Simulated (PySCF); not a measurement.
## Electronic structure of C4H13GeN (GeH3(NEt2)) in real space

The calculation's input:

```
{"job": {"kind": "uv", "xc": "CAM-B3LYP", "basis": "def2-SVPD", "ip": false, "nstates": 15}, "charge": 0, "multiplicity": 1}
Ge     0.928770     1.865956     0.684747
H      0.528902     2.145971     2.145300
H      2.458183     1.808264     0.516348
H      0.383375     3.011100    -0.209581
N      0.274979     0.206704     0.264643
C     -1.030867    -0.188336     0.746914
C     -2.209909     0.356626    -0.054412
C      0.786711    -0.508686    -0.887530
C      1.389416    -1.862759    -0.537114
H     -1.131103     0.127795     1.800180
H     -1.083764    -1.292390     0.770172
H     -2.219977     1.458300    -0.041852
H     -2.163164     0.037432    -1.107349
H     -3.167587     0.004047     0.359970
H     -0.002895    -0.642280    -1.654786
H      1.559599     0.104966    -1.381105
H      2.218161    -1.740186     0.176493
H      0.645764    -2.527362    -0.070561
H      1.772637    -2.371701    -1.435866
```

Run with:

```sh
OMP_NUM_THREADS=1 python probes_run.py task.json out
```

Geometry: PBE0-D3(BJ)/def2-SVP.

Computed with PySCF 2.14.0, CAM-B3LYP/def2-SVPD, SCF density, gas phase.

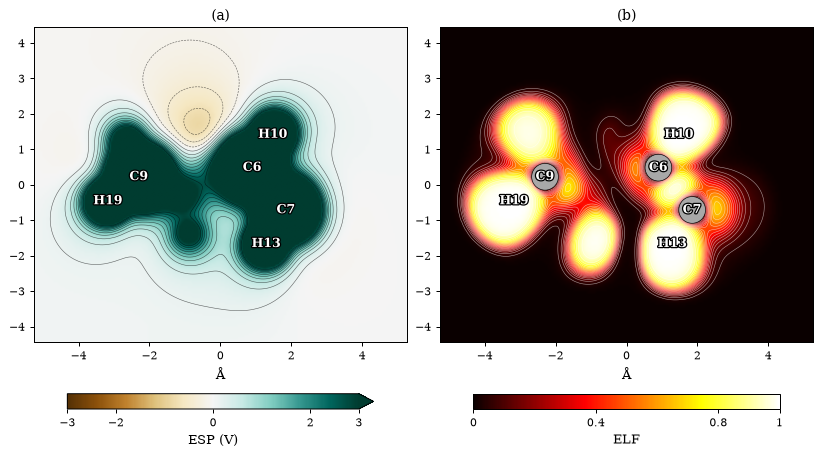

Figure 1. (a) electrostatic potential; (b) ELF on the plane of atoms C7, C6 and H10. Grey discs cover the atomic cores in the ELF map.

What does the map show?

Answer.
- The section cuts through C and H sites.
- C–C (1.53 Å): the ELF peaks at about 0.95 between the atoms: localised, covalent bonding.
- C–H (1.10 Å): the ELF climbs to about 1 towards the hydrogen, as it does in any bond to H: an ordinary covalent bond to hydrogen.
- In this plane, outside the dense part of the molecule, the potential is most negative (−0.8 V) near N5, which lies off the plane.

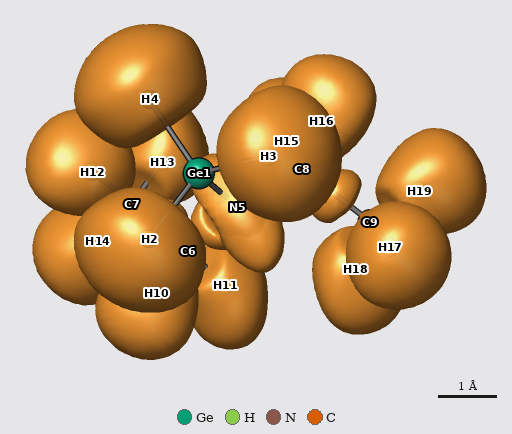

Figure 2. Isosurface of the ELF at 0.75 (orange), seen from one side. Core shells and regions of very low density are left out.

Identify the bonds, lone pairs and shells in this picture.

Answer. At this value the surface marks out two regions between bonded C–C atoms (shared pairs), 13 regions around hydrogen nuclei and one region on N in which the atom's valence shell and bonds are merged. Profiles from the grid: C–N (1.45 Å): the ELF peaks at about 0.95 between the atoms: a covalent bond. C–C (1.52 Å): the ELF peaks at about 0.95 between the atoms (localised, covalent bonding).

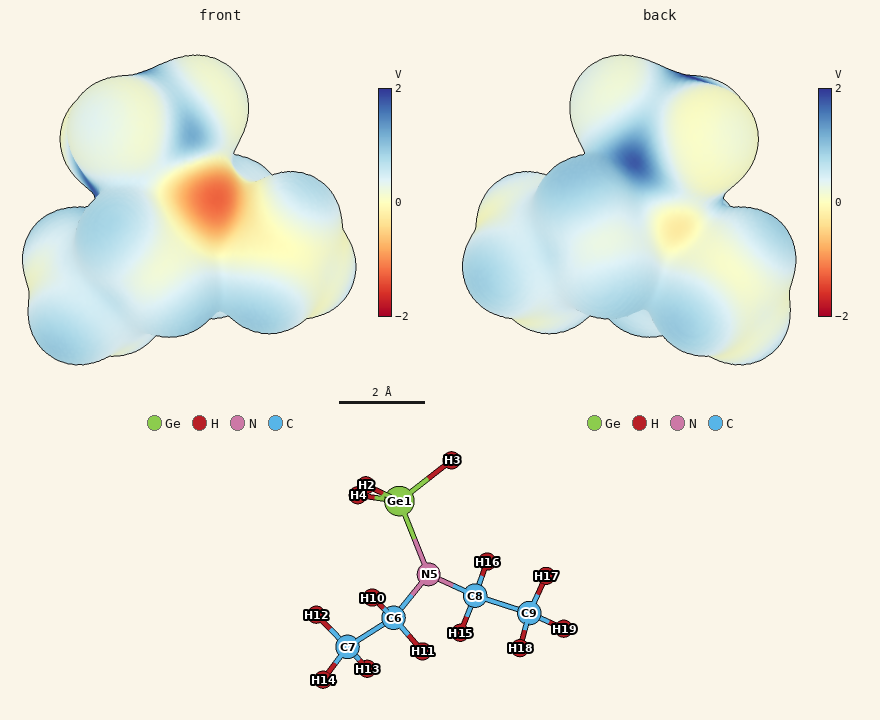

Figure 3. The molecular electrostatic potential painted on the density surface at 0.004 e/bohr³, seen from the front and from behind; the colour scale runs from red (negative) to blue (positive). The bare structure is drawn below in the same view.

Where is the surface potential most negative and most positive?

Answer. The most negative region (about −1.1 V, or −25 kcal/mol for a unit charge) lies over N5, the most positive (about +1.8 V, or +42 kcal/mol for a unit charge) over Ge1. N5 is a likely acceptor of a hydrogen bond.

The TDDFT CAM-B3LYP/def2-SVPD run behind this (19 atoms in its input) took 83 s of wall time on one thread of Arm Neoverse V1, with a peak memory of 1.3 GiB. The host was shared with other jobs.
